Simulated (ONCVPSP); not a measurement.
# Pseudopotential generation for chlorine: ONCV, PBE

Aim: build the potential from the settings below, then test how well it stands in for the atom: other configurations, scattering, ghost states and the plane-wave cutoff that it needs.

Method: ONCVPSP 4.0.1.1 (patched build), PBE, scalar-relativistic.

## 1. Settings

Typed settings, in words:

| Property | Result |
| --- | --- |
| element | chlorine (Cl, Z = 17) |
| type | optimised norm-conserving Vanderbilt (ONCV) |
| frozen core | [Ne] |
| valence charge | 7 |
| reference configuration | 3s2 3p4 (charge +1) |
| partial waves | 3s: rc 1.10 bohr, ncon 4, nbas 8, qcut 6.4 1/bohr, 2 projectors, debl 3.5 Ha; 3p: rc 1.55 bohr, ncon 4, nbas 8, qcut 4.5 1/bohr, 1 projector; d scattering state at 0.14 Ha: rc 1.50 bohr, ncon 3, nbas 6, qcut 5.4 1/bohr, 2 projectors, debl 0.7 Ha |
| local potential | polynomial inside 1.00 bohr (lpopt 1, dvloc0 0 Ha) |
| core correction | Teter function, fcfact 2, rcfact 1.1 |

An earlier all-electron run gives the scale for the radii.

All-electron outer shells of the reference configuration (PBE, scalar-relativistic, ld1.x):

```
shell  level (eV)  outermost node (bohr)  outermost maximum (bohr)
   2s     -265.52                   0.12                      0.36
   2p     -204.49                      –                      0.30
   3s      -32.09                   0.55                      1.27
   3p      -19.43                   0.53                      1.39
```

## 2. Generation

File Cl.dat:

```
# ATOM AND REFERENCE CONFIGURATION
# atsym  z   nc   nv     iexc    psfile
  Cl 17.00    3    2        4      upf
#
#   n    l    f
    1    0    2.00
    2    0    2.00
    2    1    6.00
    3    0    2.00
    3    1    4.00
#
# PSEUDOPOTENTIAL AND OPTIMIZATION
# lmax
    2
#
#   l,   rc,      ep,       ncon, nbas, qcut
    0    1.10    0.00    4    8    6.40
    1    1.55    0.00    4    8    4.50
    2    1.50    0.14    3    6    5.40
#
# LOCAL POTENTIAL
# lloc, lpopt,  rc(5),   dvloc0
    4    1    1.00    0.00
#
# VANDERBILT-KLEINMAN-BYLANDER PROJECTORs
# l, nproj, debl
    0    2    3.50
    1    1    3.30
    2    2    0.70
#
# MODEL CORE CHARGE
# icmod, fcfact, rcfact
    3    2.00    1.10
#
# LOG DERIVATIVE ANALYSIS
# epsh1, epsh2, depsh
   -3.00    5.00    0.02
#
# OUTPUT GRID
# rlmax, drl
    6.00    0.01
#
# TEST CONFIGURATIONS
# ncnf
    4
# nvcnf
#   n    l    f
    2
    3    0    2.00
    3    1    5.00
#
    2
    3    0    2.00
    3    1    3.00
#
    2
    3    0    2.00
    3    1    2.00
#
    2
    3    0    1.00
    3    1    5.00
#
```

Command:

```sh
oncvpsp.x < Cl.dat > Cl.out
```

Output in Cl.out (without the consistency checks and plot data):

```text
ONCVPSP  (Optimized Norm-Conservinng Vanderbilt PSeudopotential)
scalar-relativistic version 4.0.1.1, modified

#   n    l    f        energy (Ha)
    1    0    2.00    -1.0158997E+02
    2    0    2.00    -9.7578239E+00
    2    1    6.00    -7.5147462E+00
    3    0    2.00    -1.1794390E+00
    3    1    4.00    -7.1388463E-01

Reference configufation results
  iterations    20
  all-electron total energy (Ha)   -4.60923400D+02

Begin loop to  construct optimized pseudo wave functions
and semi-local pseudopoentials for all angular momenta

   Wellstate for l =  0  n =  5
     eigenvalue =   2.3206
     asymptotic potential =   2.8206
     half-point radius =  2.8441

Calculating optimized projector #   1

 for l=   0

    Fraction of norm inside rc  0.244695
    Optimizing pswf for qcut=   6.40 a_B^-1,  ecut=  20.50 Ha
    Residual kinetic energy error=  5.91D-04 Ha

    Energy error per electron        Cutoff
         Ha          eV             Ha
         0.01000     0.27211       11.43
         0.00100     0.02721       16.59
         0.00010     0.00272      128.81
         0.00001     0.00027      157.43

Calculating optimized projector #   2

 for l=   0

    Fraction of norm inside rc  0.058860
    Optimizing pswf for qcut=   6.40 a_B^-1,  ecut=  20.50 Ha
    Residual kinetic energy error=  6.93D-03 Ha

    Energy error per electron        Cutoff
         Ha          eV             Ha
         0.01000     0.27211       19.06
         0.00100     0.02721       30.13
         0.00010     0.00272      166.95
         0.00001     0.00027      201.12

Calculating optimized projector #   1

 for l=   1

    Fraction of norm inside rc  0.467666
    Optimizing pswf for qcut=   4.50 a_B^-1,  ecut=  10.12 Ha
    Residual kinetic energy error=  2.90D-04 Ha

    Energy error per electron        Cutoff
         Ha          eV             Ha
         0.01000     0.27211        5.48
         0.00100     0.02721        7.55
         0.00010     0.00272       37.99
         0.00001     0.00027       80.91

WARNING wellstate: moderately localized bound state found for n= 3 l=  2
WARNING scattering state with energy  0.05000000
WARNING will be used for the first projector

   Wellstate for l =  2  n =  4
     eigenvalue =   0.0500
     asymptotic potential =   0.5500
     half-point radius = 12.0427

   Wellstate for l =  2  n =  4
     eigenvalue =   0.7500
     asymptotic potential =   1.2500
     half-point radius =  3.7047

Calculating optimized projector #   1

 for l=   2

    Fraction of norm inside rc  0.081329
    Optimizing pswf for qcut=   5.41 a_B^-1,  ecut=  14.65 Ha
    Residual kinetic energy error=  2.52D-03 Ha

    Energy error per electron        Cutoff
         Ha          eV             Ha
         0.01000     0.27211       11.04
         0.00100     0.02721       20.15
         0.00010     0.00272       57.84

Calculating optimized projector #   2

 for l=   2

    Fraction of norm inside rc  0.203414
    Optimizing pswf for qcut=   5.41 a_B^-1,  ecut=  14.65 Ha
    Residual kinetic energy error=  1.36D-02 Ha

    Energy error per electron        Cutoff
         Ha          eV             Ha
         0.01000     0.27211       15.36
         0.00100     0.02721       30.59
         0.00010     0.00272       84.11

Construct Vanderbilt / Kleinmman-Bylander projectors

B matrix Hermiticity error, ll=   0
   1   2   -2.1452E-04

  Orthonormal projector coefficients -1.4886E+01  4.6537E+00

B matrix Hermiticity error, ll=   2
   1   2   -1.5845E-05

  Orthonormal projector coefficients -1.1431E+01 -1.9787E+00

Model core correction analysis
  based on d2Exc/dn_idn_j

d2excae - all-electron derivatives

   -3.911428D-02   -3.400452D-02
   -3.400515D-02   -3.199175D-02

d2excps - pseudofunction derivatives with no core correction

   -4.117155D-02   -3.569750D-02
   -3.569865D-02   -3.325447D-02

rms 2nd derivative error    1.700070E-03

rmatch, rhocmatch    0.8246    3.0829

Teter function model core charge with specified parameters

d2excps - pseudofunction derivatives with core correction

   -4.043136D-02   -3.509579D-02
   -3.509712D-02   -3.274871D-02

rms 2nd derivative error    1.082930E-03

Pseudoatom total energy  -14.428881

Diagnostic tests using Vanderbilt-Kleinman-Bylander pseudopotentials
  1 or more projectors used as specified by nproj input data

   l    rcore       rmatch      e in        delta e   norm test  slope test

   0   1.1055163   1.1390821  -1.1794390  -0.0000026   1.0000836   1.0000521
run_diag: lschvkbbe ERROR   2   1   0  60  2.32056101E+00  2.03850491E+00
   0   1.1055163   1.1390821   2.3205610  -0.2820561   0.1496103   0.1764906

   1   1.5547123   1.6019167  -0.7138846  -0.0000036   1.0000002   1.0000219

   2   1.5088989   1.5547123   0.0500000  -0.0003245   1.0000691   1.0000691
   2   1.5088989   1.5547123   0.7500000  -0.0002935   1.0000606   1.0000606

 Testing for bound ghosts
   n   l    E NL Schr. Eq   E Basis Diag.   E Cutoff

       0                       -7.298117    212.65  WARNING - GHOST(-)
   1   0       -1.179442       -1.155014    212.65

   2   1       -0.713888       -0.709543     91.54

   3   2       -0.147482       -0.070576     80.25

 Testing for highly-localized positive-energy ghosts
       l    <radius>/rc     E Basis Diag.   E Cutoff

Test configuration 0

   n   l     f        eae           eps        diff
   1   0  2.0000 -101.58997250
   2   0  2.0000   -9.75782389
   2   1  6.0000   -7.51474620
   3   0  2.0000   -1.17943899   -1.17944161   -2.61D-06
   3   1  4.0000   -0.71388463   -0.71388827   -3.64D-06

    Total energies and differences
      AE_ref= -4.60923400D+02  AE_tst= -4.60923400D+02  dif=  0.00D+00
      PS_ref= -1.44288814D+01  PS_tst= -1.44288814D+01  dif= -5.33D-15
      PSP excitation error=  5.33D-15

Test configuration 1

   n   l     f        eae           eps        diff
   1   0  2.0000 -101.10868280
   2   0  2.0000   -9.28644538
   2   1  6.0000   -7.04225176
   3   0  2.0000   -0.76041725   -0.76067450   -2.57D-04
   3   1  5.0000   -0.31586689   -0.31605822   -1.91D-04

    Total energies and differences
      AE_ref= -4.60923400D+02  AE_tst= -4.61433302D+02  dif= -5.10D-01
      PS_ref= -1.44288814D+01  PS_tst= -1.49389514D+01  dif= -5.10D-01
      PSP excitation error=  1.67D-04

Test configuration 2

   n   l     f        eae           eps        diff
   1   0  2.0000 -102.16287788
   2   0  2.0000  -10.31132582
   2   1  6.0000   -8.07035097
   3   0  2.0000   -1.65066312   -1.64998967    6.73D-04
   3   1  3.0000   -1.16439521   -1.16387252    5.23D-04

    Total energies and differences
      AE_ref= -4.60923400D+02  AE_tst= -4.59988241D+02  dif=  9.35D-01
      PS_ref= -1.44288814D+01  PS_tst= -1.34938809D+01  dif=  9.35D-01
      PSP excitation error=  1.58D-04

Test configuration 3

   n   l     f        eae           eps        diff
   1   0  2.0000 -102.81896836
   2   0  2.0000  -10.93703232
   2   1  6.0000   -8.69929363
   3   0  2.0000   -2.16371979   -2.16185515    1.86D-03
   3   1  2.0000   -1.65791535   -1.65653112    1.38D-03

    Total energies and differences
      AE_ref= -4.60923400D+02  AE_tst= -4.58580469D+02  dif=  2.34D+00
      PS_ref= -1.44288814D+01  PS_tst= -1.20869381D+01  dif=  2.34D+00
      PSP excitation error=  9.87D-04

Test configuration 4

   n   l     f        eae           eps        diff
   1   0  2.0000 -101.63839345
   2   0  2.0000   -9.80616435
   2   1  6.0000   -7.56236577
   3   0  1.0000   -1.20296095   -1.20269137    2.70D-04
   3   1  5.0000   -0.73443182   -0.73430672    1.25D-04

    Total energies and differences
      AE_ref= -4.60923400D+02  AE_tst= -4.60456348D+02  dif=  4.67D-01
      PS_ref= -1.44288814D+01  PS_tst= -1.39618910D+01  dif=  4.67D-01
      PSP excitation error=  6.13D-05
```

Run time: 3.7 s. Hardware: 1 thread of Neoverse-N1, shared host.

The projector energies used in the d channel were 0.050, 0.750 Ha; the program set a typed value aside.

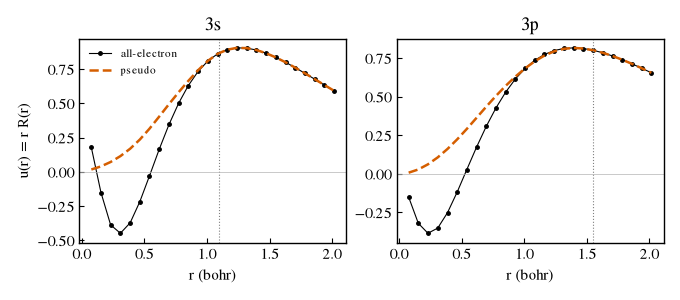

All-electron and pseudo partial waves (3s, 3p), with the matching radii dotted. The curves join 26 sampled radii.

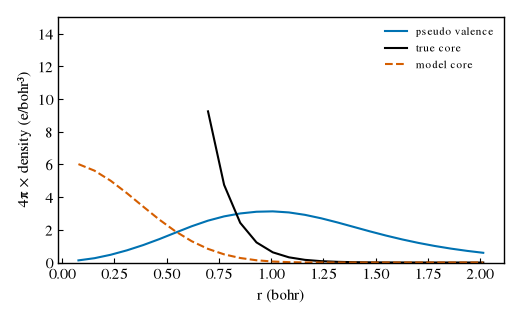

Valence density, true core and model core. The true core is left out near the nucleus, where the program caps it.

## 3. Transferability, from the output's test configurations

Excitation and ionisation energies from 3s2 3p4, with the error of the potential.

```tsv
valence configuration	charge	ΔE all-electron (eV)	error AE − PS (meV)
3s2 3p5	0	-13.875	+4.5
3s2 3p3	+2	25.447	+4.3
3s2 3p2	+3	63.754	+27
3s1 3p5	+1	12.709	+1.7
```

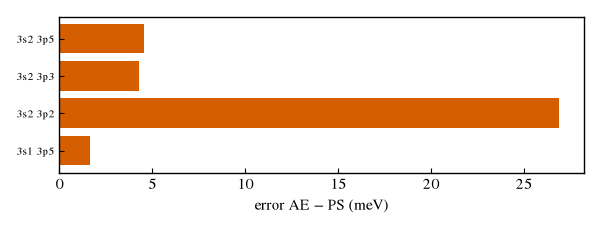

Error of the potential in each test configuration.

## 4. Scattering by logarithmic derivatives

Taken from the files of the generation run. The phase is arctan(r·R′/R) of the radial function R, unwrapped, with energies in Ha. A pole is an energy at which the radial function vanishes at the test radius. The pseudo phase is shifted by a multiple of π to meet the all-electron one at the reference energy. Levels narrower than the energy grid can be missing from the poles. The last column is the largest difference on the grid between −0.5 and +0.5 Ha.

```tsv
channel	radius (bohr)	reference (Ha)	poles AE	poles PS	window around the reference with phases within 0.05 rad (Ha)	largest difference near zero (rad)
s	1.12	-1.18	none	none	the whole range	0.000
p	1.57	-0.71	1.38	1.24	below 2.2	0.005
d	1.53	0.05	2.04	2.04	below 4.1	0.001
```

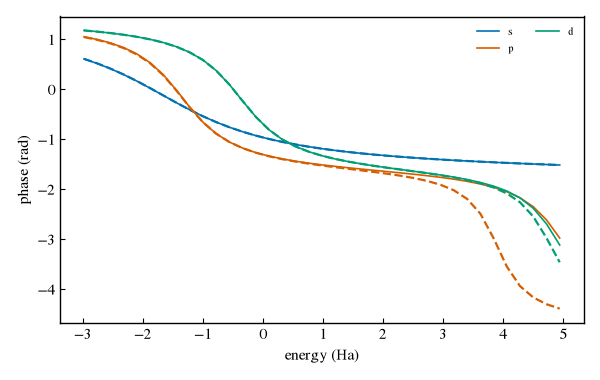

Phases by channel: all-electron solid, pseudo dashed.

## 5. Convergence and ghost test

From the same output: the cutoffs (Ha) at which the residual kinetic energy of the hardest occupied pseudo-wave falls to 1 and 0.1 mHa per electron are 17 Ha and 129 Ha.

The program's own ghost test: GHOST(-) flagged for s at -198.6 eV; no localised positive-energy state flagged.

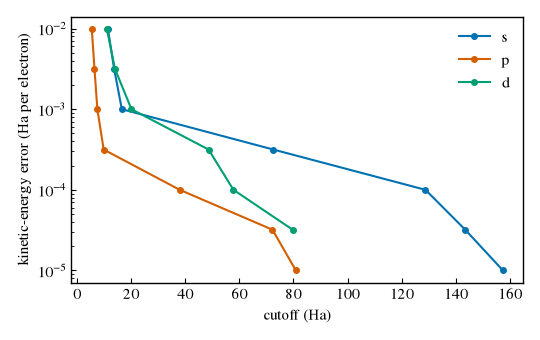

Convergence profile of the first projector's wave in each channel.

## 6. Summary of results

| quantity | value |
| --- | --- |
| cutoffs for 1 and 0.1 mHa per electron, occupied waves | 17 Ha and 129 Ha |
| bound ghosts | s at -198.59 eV |
| GHOST(+) flags | none at low energy |
| largest test error (AE − PS) | +27 meV, for 3s2 3p2 |
| largest phase difference near zero energy, channels read | 0.005 rad |
| rms error of d²Exc/dn², without and with the model core | 1.70 and 1.08 mHa |
| projector energies reset by the program | d: 0.050, 0.750 Ha |

In words: A bound ghost (s) makes it unfit for use: electrons can fall into a state that the atom doesn't have. By total energies transferability is fair: the largest error is 27 meV on 63.8 eV, for 3s2 3p2. That test lies far up in energy; among those under 40 eV, nearer to bonding, the largest error is 4.5 meV. The potential is soft on the atom at that tolerance: the looser tolerance needs 17 Ha. The tighter tolerance needs 129 Ha, and converged work needs a cutoff nearer that. At the looser tolerance the 3s wave is the slowest; 3p needs 8 Ha. That counts occupied waves only; other projectors can need more. Near zero energy the phases of the channels with partial waves agree within 0.005 rad.
